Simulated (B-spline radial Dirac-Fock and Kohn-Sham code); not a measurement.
The einsteinium atom, N4 (4d3/2) edge at 1023.6 eV (a computed orbital energy). Method: the first Born approximation on oscillator strengths in a Dirac–Hartree–Slater potential with a Latter tail, continuum alone (no white lines or fine structure) (computed with a B-spline radial atomic code).

What should this plot look like? Energy-differential cross section of an inner-shell edge in electron energy loss, for the beam voltage and collection angle in the key.

The spectrum shows a delayed maximum about 150 eV above the edge: 2.5 b/eV just above threshold, 6.1 b/eV at most and 5.0 b/eV 300 eV higher, for 100 kV, 50 mrad. Integrated over the first 100 eV that is 486 b. For 120 kV, 20 mrad the peak is 3.4 b/eV.

Here it is:

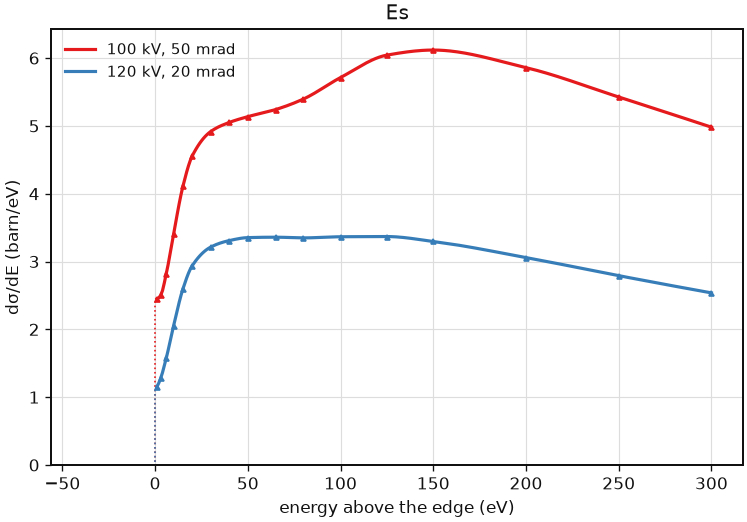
